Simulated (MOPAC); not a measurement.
# Run report: C2H2AlCl, molecular dynamics

C2H2AlCl, SMILES [Cl][Al]1[CH]=[CH]1, computed with MNDO, closed shell, COSMO solvent acetone (MOPAC 23.2.5).

The atoms were displaced at random from an optimised geometry.

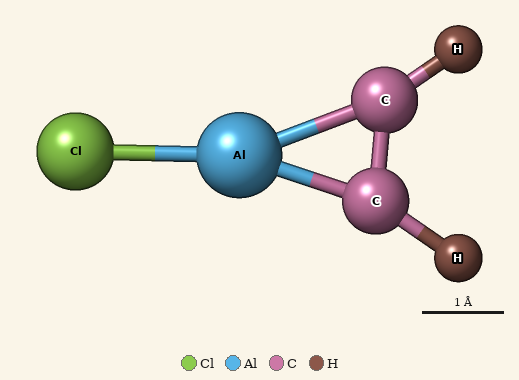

**Figure 1.** The structure as given in the input (ball-and-stick view, seen on its broad side). Sticks mark near contacts.

### Input (job.mop)
```
MNDO T-PRIORITY=2 EPS=20.5 CYCLES=48 DRC=100 AUX(PRECISION=6) THREADS=1
C2H2AlCl

Cl -1.414654 1 -2.663026 1 1.015346 1
Al -0.552212 1 -0.940341 1 0.368666 1
C 0.717896 1 0.181981 1 -0.542152 1
C -0.152086 1 0.784091 1 0.137865 1
H 1.583491 1 0.589108 1 -1.110559 1
H -0.114935 1 2.026369 1 0.224546 1
```

Launch command:
```bash
mopac job.mop
```

### What the program printed
```
MOPAC v23.2.5
MNDO CALCULATION RESULTS

 *  MNDO       - The MNDO Hamiltonian to be used
 *  EPS=20.5   - USE COSMO IMPLICIT SOLVATION MODEL
 *  DRC=       - HALF-LIFE FOR KINETIC ENERGY LOSS =   100.00 *10**(-15) SECONDS
 *  THREADS=1  - MULTI-THREADING NOT USED
 *  CYCLES=    - DO A MAXIMUM OF 48 STEPS
 *  AUX        - OUTPUT AUXILIARY INFORMATION
 *  T-PRIOR    - TIME TAKES PRIORITY IN DRC
MNDO T-PRIORITY=2 EPS=20.5 CYCLES=48 DRC=100 AUX(PRECISION=6) THREADS=1
 C2H2AlCl

   ATOM   CHEMICAL          X               Y               Z
  NUMBER   SYMBOL      (ANGSTROMS)     (ANGSTROMS)     (ANGSTROMS)

     1      Cl         -1.41465400  *  -2.66302600  *   1.01534600  *
     2      Al         -0.55221200  *  -0.94034100  *   0.36866600  *
     3       C          0.71789600  *   0.18198100  *  -0.54215200  *
     4       C         -0.15208600  *   0.78409100  *   0.13786500  *
     5       H          1.58349100  *   0.58910800  *  -1.11055900  *
     6       H         -0.11493500  *   2.02636900  *   0.22454600  *

          CARTESIAN COORDINATES

    NO.       ATOM           X           Y           Z

     1        Cl         -1.4147     -2.6630      1.0153
     2        Al         -0.5522     -0.9403      0.3687
     3         C          0.7179      0.1820     -0.5422
     4         C         -0.1521      0.7841      0.1379
     5         H          1.5835      0.5891     -1.1106
     6         H         -0.1149      2.0264      0.2245

           Empirical Formula: C2 H2 Cl Al  =     6 atoms

      MOLECULAR POINT GROUP   :   C2v

      RHF CALCULATION, NO. OF DOUBLY OCCUPIED LEVELS = 10

           DAMPING FACTOR FOR KINETIC ENERGY =  100.000000

 TIME PRIORITY, INTERVAL = 2.00 FEMTOSECONDS

 FEMTOSECONDS  POINT  POTENTIAL + KINETIC  =   TOTAL     ERROR    REF%   MOVEMENT
     0.000       1    36.46153    0.00000    36.46153   0.00000     1   %  0.0000
     2.000      17    24.79683   11.60013    36.39696   0.00115     2   %  0.1305
     4.000      17    15.57624   20.66069    36.23693   0.11237     3   %  0.4424
     6.000      55    17.87279   18.11633    35.98912   0.00103     4   %  0.5201
     8.000      74    14.53510   21.14491    35.68001  -0.00052     5   %  0.6282
    10.000      87    21.15341   14.29880    35.45220  -0.00141     6   %  0.8396
    12.000      97    11.51205   23.68593    35.19798   0.00429     7   %  1.0373
    14.000     116    15.54878   19.31183    34.86061  -0.00136     8   %  1.2662
    16.000     134    17.96770   16.68196    34.64967   0.00071     9   %  1.4111
    18.000     154    23.28729   11.13595    34.42324  -0.00185    10   %  1.4711
    20.000     169    32.19885    2.16508    34.36393   0.00149    11   %  1.5061
    22.000     183    20.02404   14.22497    34.24901  -0.00279    12   %  1.4844
    24.000     203    20.00565   14.02854    34.03418  -0.00181    13   %  1.4336
    26.000     221    10.06054   23.72785    33.78840   0.00032    14   %  1.2442
    28.000     239    14.50774   18.95658    33.46432  -0.00296    15   %  1.0103
    30.000     250    19.36998   13.90282    33.27280   0.01069    16   %  0.8526
    32.000     264    13.21782   19.80587    33.02369   0.00198    17   %  0.7647
    34.000     284    21.74128   11.05453    32.79581  -0.00310    18   %  0.7823
    36.000     302    16.56385   16.06148    32.62532   0.00173    19   %  0.6309
    38.000     321    25.61751    6.80729    32.42481  -0.02213    20   %  0.5038
    40.000     334    28.45077    3.95407    32.40484   0.00327    21   %  0.5501
    42.000     350    16.04348   16.21026    32.25375   0.00185    22   %  0.6806
    44.000     370    18.87210   13.16957    32.04166   0.00008    23   %  0.8215
    46.000     388     8.42383   23.36245    31.78629  -0.00160    24   %  0.8795
    48.000     406    15.48245   16.01829    31.50074  -0.00038    25   %  1.0153
    50.000     415    17.22304   14.10543    31.32847   0.01548    26   %  1.1757
    52.000     431    13.01261   18.06352    31.07613   0.00207    27   %  1.3255
    54.000     449    23.38552    7.52008    30.90560   0.00112    28   %  1.4435
    56.000     468    17.32431   13.43070    30.75502  -0.00072    29   %  1.4283
    58.000     486    25.50597    5.11760    30.62356  -0.00096    30   %  1.3800
    60.000     497    21.60042    8.94571    30.54612  -0.00062    31   %  1.3190
    62.000     515    13.66253   16.68581    30.34834   0.00113    32   %  1.2549
    64.000     533    15.38573   14.76534    30.15107   0.00378    33   %  1.1380
    66.000     552     7.03477   22.82577    29.86054  -0.00278    34   %  0.9079
    68.000     567    15.70678   13.90829    29.61506   0.00373    35   %  0.7804
    70.000     577    15.25557   14.17583    29.43140   0.00149    36   %  0.6957
    72.000     596    16.88492   12.34286    29.22778   0.00138    37   %  0.6548
    74.000     613    23.73739    5.39779    29.13518   0.00505    38   %  0.6184
    76.000     632    19.72574    9.28265    29.00839  -0.00073    39   %  0.5042
    78.000     648    26.74232    2.20236    28.94468   0.00624    40   %  0.5281
    80.000     658    20.48637    8.39220    28.87856   0.00260    41   %  0.5574
    82.000     677    16.19782   12.51120    28.70903   0.00024    42   %  0.6737
    84.000     694    14.76084   13.79300    28.55384   0.00308    43   %  0.7758
    86.000     714     8.03201   20.26055    28.29255   0.00412    44   %  0.8365
    88.000     727    13.55509   14.50293    28.05801   0.00329    45   %  0.9697
    90.000     737    10.26167   17.56814    27.82981  -0.00817    46   %  1.1140
    92.000     756    14.71628   12.89079    27.60707   0.00262    47   %  1.2728
    94.000     773    19.45488    8.03613    27.49100   0.00155    48   %  1.3466

 *                    *
 * JOB ENDED NORMALLY *
 *                    *

 TOTAL JOB TIME:             2.92 SECONDS

 == MOPAC DONE ==
```

### Trajectory as extended XYZ (Å, eV, eV/Å), 28 of the 48 frames kept, from step=0 to step=47
```
6
Properties=species:S:1:pos:R:3 step=0 time_fs=0.0 energy=1.58112
Cl   -1.4147   -2.6630    1.0153
Al   -0.5522   -0.9403    0.3687
C     0.7179    0.1820   -0.5422
C    -0.1521    0.7841    0.1379
H     1.5835    0.5891   -1.1106
H    -0.1149    2.0264    0.2245
6
Properties=species:S:1:pos:R:3 step=2 time_fs=4.0 energy=0.67545
Cl   -1.4148   -2.6633    1.0155
Al   -0.5503   -0.9377    0.3672
C     0.7260    0.1727   -0.5482
C    -0.1612    0.7972    0.1459
H     1.5657    0.5715   -1.1023
H    -0.1314    1.9361    0.2267
6
Properties=species:S:1:pos:R:3 step=3 time_fs=6.0 energy=0.77504
Cl   -1.4157   -2.6649    1.0161
Al   -0.5363   -0.9187    0.3571
C     0.7491    0.1177   -0.5657
C    -0.2032    0.8294    0.1811
H     1.5636    0.5056   -1.1243
H    -0.2453    1.8220    0.2862
6
Properties=species:S:1:pos:R:3 step=5 time_fs=10.0 energy=0.91730
Cl   -1.4168   -2.6666    1.0168
Al   -0.5085   -0.8821    0.3371
C     0.7354    0.0482   -0.5550
C    -0.2368    0.8139    0.2080
H     1.5879    0.4028   -1.1779
H    -0.4134    2.0202    0.4021
6
Properties=species:S:1:pos:R:3 step=7 time_fs=14.0 energy=0.67426
Cl   -1.4168   -2.6661    1.0166
Al   -0.4788   -0.8464    0.3161
C     0.6931    0.0064   -0.5221
C    -0.2489    0.8102    0.2195
H     1.4938    0.2528   -1.1424
H    -0.4651    1.7362    0.4057
6
Properties=species:S:1:pos:R:3 step=9 time_fs=18.0 energy=1.00983
Cl   -1.4147   -2.6613    1.0148
Al   -0.4547   -0.8239    0.2995
C     0.6329   -0.0166   -0.4762
C    -0.2420    0.7665    0.2151
H     1.4816    0.1443   -1.1605
H    -0.5389    1.8660    0.4388
6
Properties=species:S:1:pos:R:3 step=10 time_fs=20.0 energy=1.39627
Cl   -1.4124   -2.6563    1.0129
Al   -0.4505   -0.8261    0.2970
C     0.6192   -0.0205   -0.4663
C    -0.2440    0.7596    0.2169
H     1.4616    0.1087   -1.1505
H    -0.5263    1.9160    0.4244
6
Properties=species:S:1:pos:R:3 step=12 time_fs=24.0 energy=0.86753
Cl   -1.4068   -2.6447    1.0083
Al   -0.4613   -0.8560    0.3061
C     0.6376   -0.0153   -0.4825
C    -0.2649    0.8010    0.2328
H     1.4407    0.1092   -1.1272
H    -0.3835    1.7497    0.3213
6
Properties=species:S:1:pos:R:3 step=14 time_fs=28.0 energy=0.62911
Cl   -1.3993   -2.6292    1.0023
Al   -0.4889   -0.9080    0.3279
C     0.6690    0.0079   -0.5092
C    -0.2754    0.8176    0.2389
H     1.5388    0.2138   -1.1801
H    -0.2553    2.0154    0.2465
6
Properties=species:S:1:pos:R:3 step=16 time_fs=32.0 energy=0.57318
Cl   -1.3927   -2.6152    0.9969
Al   -0.5162   -0.9537    0.3501
C     0.6864    0.0486   -0.5256
C    -0.2539    0.8355    0.2195
H     1.5046    0.3405   -1.1243
H    -0.1869    1.9201    0.2138
6
Properties=species:S:1:pos:R:3 step=17 time_fs=34.0 energy=0.94279
Cl   -1.3903   -2.6099    0.9949
Al   -0.5265   -0.9692    0.3590
C     0.6805    0.0715   -0.5226
C    -0.2308    0.8360    0.1998
H     1.4907    0.4125   -1.0987
H    -0.1850    1.7947    0.2209
6
Properties=species:S:1:pos:R:3 step=19 time_fs=38.0 energy=1.11088
Cl   -1.3891   -2.6059    0.9934
Al   -0.5352   -0.9776    0.3679
C     0.6574    0.1003   -0.5074
C    -0.1893    0.7890    0.1625
H     1.5107    0.5260   -1.0934
H    -0.2352    1.9810    0.2933
6
Properties=species:S:1:pos:R:3 step=21 time_fs=42.0 energy=0.69571
Cl   -1.3925   -2.6107    0.9953
Al   -0.5299   -0.9604    0.3665
C     0.6725    0.0921   -0.5205
C    -0.1963    0.7860    0.1665
H     1.4635    0.5151   -1.0605
H    -0.3063    1.8333    0.3406
6
Properties=species:S:1:pos:R:3 step=23 time_fs=46.0 energy=0.36529
Cl   -1.3996   -2.6225    0.9998
Al   -0.5121   -0.9227    0.3555
C     0.7014    0.0502   -0.5437
C    -0.2417    0.7845    0.2014
H     1.5384    0.4593   -1.1326
H    -0.4135    1.8101    0.4077
6
Properties=species:S:1:pos:R:3 step=24 time_fs=48.0 energy=0.67138
Cl   -1.4042   -2.6305    1.0029
Al   -0.4984   -0.8970    0.3464
C     0.7101    0.0289   -0.5502
C    -0.2643    0.7662    0.2185
H     1.5658    0.3980   -1.1682
H    -0.4797    1.9381    0.4553
6
Properties=species:S:1:pos:R:3 step=26 time_fs=52.0 energy=0.56428
Cl   -1.4124   -2.6448    1.0082
Al   -0.4717   -0.8534    0.3282
C     0.7069    0.0082   -0.5463
C    -0.2921    0.7574    0.2417
H     1.5122    0.2488   -1.1612
H    -0.4845    1.7676    0.4249
6
Properties=species:S:1:pos:R:3 step=28 time_fs=56.0 energy=0.75125
Cl   -1.4191   -2.6563    1.0125
Al   -0.4488   -0.8266    0.3124
C     0.6703    0.0050   -0.5166
C    -0.2890    0.7393    0.2414
H     1.5204    0.1697   -1.1980
H    -0.4724    1.7879    0.3808
6
Properties=species:S:1:pos:R:3 step=30 time_fs=60.0 energy=0.93668
Cl   -1.4234   -2.6632    1.0150
Al   -0.4400   -0.8346    0.3071
C     0.6442    0.0182   -0.4961
C    -0.2671    0.7540    0.2261
H     1.4518    0.1731   -1.1591
H    -0.4370    1.9050    0.3354
6
Properties=species:S:1:pos:R:3 step=31 time_fs=62.0 energy=0.59246
Cl   -1.4242   -2.6644    1.0154
Al   -0.4427   -0.8507    0.3097
C     0.6428    0.0272   -0.4955
C    -0.2594    0.7905    0.2204
H     1.4290    0.2086   -1.1419
H    -0.3863    1.7987    0.2964
6
Properties=species:S:1:pos:R:3 step=33 time_fs=66.0 energy=0.30506
Cl   -1.4243   -2.6635    1.0149
Al   -0.4585   -0.8989    0.3229
C     0.6491    0.0500   -0.5020
C    -0.2409    0.8490    0.2057
H     1.4870    0.3442   -1.1794
H    -0.3189    1.9505    0.2512
6
Properties=species:S:1:pos:R:3 step=35 time_fs=70.0 energy=0.66154
Cl   -1.4227   -2.6597    1.0132
Al   -0.4795   -0.9484    0.3406
C     0.6681    0.0856   -0.5197
C    -0.2191    0.8956    0.1865
H     1.4553    0.4435   -1.1330
H    -0.2667    2.0625    0.2294
6
Properties=species:S:1:pos:R:3 step=37 time_fs=74.0 energy=1.02935
Cl   -1.4211   -2.6561    1.0116
Al   -0.4945   -0.9789    0.3543
C     0.6681    0.1245   -0.5230
C    -0.1963    0.9229    0.1646
H     1.4863    0.5038   -1.1323
H    -0.2220    1.8974    0.2214
6
Properties=species:S:1:pos:R:3 step=38 time_fs=76.0 energy=0.85539
Cl   -1.4208   -2.6551    1.0111
Al   -0.4978   -0.9839    0.3579
C     0.6626    0.1392   -0.5201
C    -0.1870    0.9058    0.1546
H     1.5185    0.5100   -1.1477
H    -0.2244    2.0169    0.2410
6
Properties=species:S:1:pos:R:3 step=40 time_fs=80.0 energy=0.88837
Cl   -1.4212   -2.6552    1.0110
Al   -0.4959   -0.9736    0.3589
C     0.6661    0.1509   -0.5251
C    -0.1892    0.8771    0.1526
H     1.4874    0.4335   -1.1154
H    -0.2451    2.0219    0.2721
6
Properties=species:S:1:pos:R:3 step=42 time_fs=84.0 energy=0.64009
Cl   -1.4228   -2.6575    1.0117
Al   -0.4837   -0.9394    0.3516
C     0.6760    0.1232   -0.5342
C    -0.2220    0.8570    0.1773
H     1.5392    0.3557   -1.1566
H    -0.2950    1.8312    0.2989
6
Properties=species:S:1:pos:R:3 step=44 time_fs=88.0 energy=0.58780
Cl   -1.4244   -2.6599    1.0125
Al   -0.4646   -0.8894    0.3385
C     0.6843    0.0725   -0.5408
C    -0.2597    0.7939    0.2059
H     1.5404    0.2938   -1.1733
H    -0.4025    1.9900    0.3769
6
Properties=species:S:1:pos:R:3 step=45 time_fs=90.0 energy=0.44499
Cl   -1.4247   -2.6602    1.0125
Al   -0.4559   -0.8670    0.3324
C     0.6862    0.0494   -0.5418
C    -0.2746    0.7770    0.2184
H     1.4987    0.2744   -1.1528
H    -0.4294    1.8933    0.3830
6
Properties=species:S:1:pos:R:3 step=47 time_fs=94.0 energy=0.84364
Cl   -1.4236   -2.6579    1.0115
Al   -0.4418   -0.8313    0.3221
C     0.6725    0.0061   -0.5297
C    -0.2921    0.7464    0.2348
H     1.5034    0.2990   -1.1819
H    -0.4776    1.7074    0.3823
```

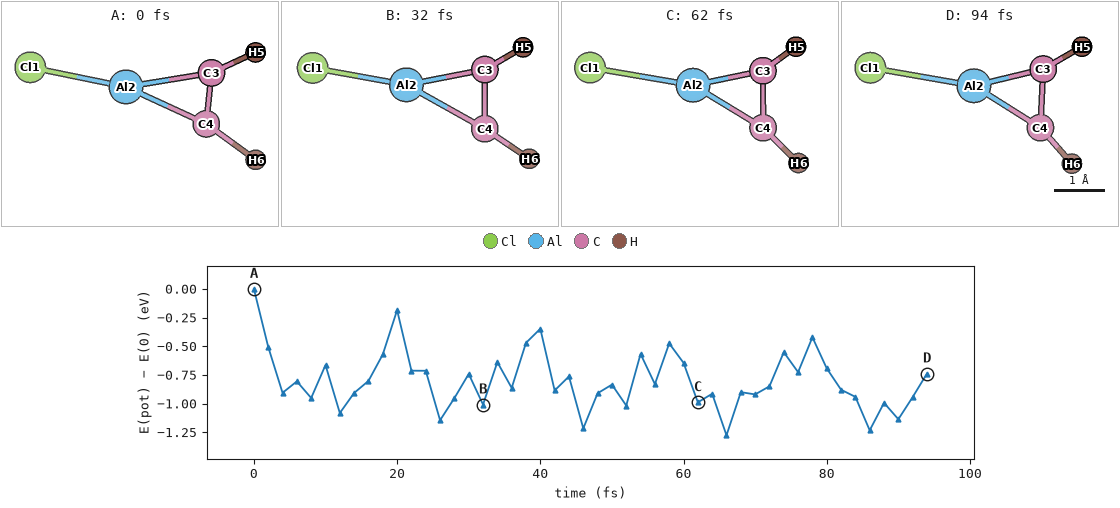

**Figure 2.** Frames of the molecular dynamics (ball-and-stick, seen at a tilt) above the curves, on which the letters mark them. The trajectory kept here has 48 frames over 94 fs. The potential energy ends 0.737 eV below its first value. After an unweighted best fit of the last frame on the first, the root-mean-square displacement is 0.22 Å.

### Results in brief

```csv
quantity,value
outcome,finished
trajectory,"48 frames kept, 94 fs"
basis functions (step not recorded),18
hardware,"1 thread of Arm Neoverse N1, 98 GiB of memory available, shared host"
wall time,3.3 s
peak memory,0.12 GiB
```

### Notes

MOPAC's energies along a path are heats of formation. So short a trajectory is not equilibrated.
